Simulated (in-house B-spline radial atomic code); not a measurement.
System: Ra⁷⁶⁺ in [Ne] 3s2. All runs are linear response, scalar-relativistic (spin-free X2C), without spin-orbit coupling, computed with an in-house B-spline radial code. Wanted, and plotted below: the lowest ¹P (full response) and ³P (Tamm-Dancoff) excitations, 3s→3p, by B3LYP, BLYP, LC-wPBE, PBE and TDHF.

The ¹P energy runs from 860.8 eV (TDHF) to 870.7 eV (LC-wPBE), the ³P energy from 790.6 eV (TDHF) to 802.0 eV (LC-wPBE). The gap between the two (full singlet less Tamm-Dancoff triplet) is smallest for LC-wPBE (68.7 eV) and largest for BLYP (71.3 eV).

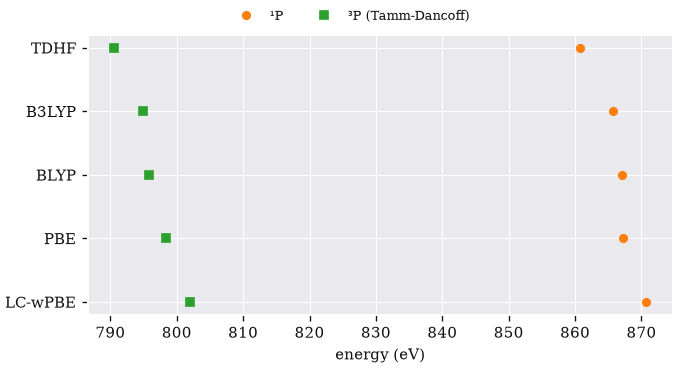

Run times: 5 timed runs behind this took 0.4 to 0.6 s of wall time each (median 0.5 s), on one thread of Arm Neoverse N1. The hosts were shared, so the times are rough.
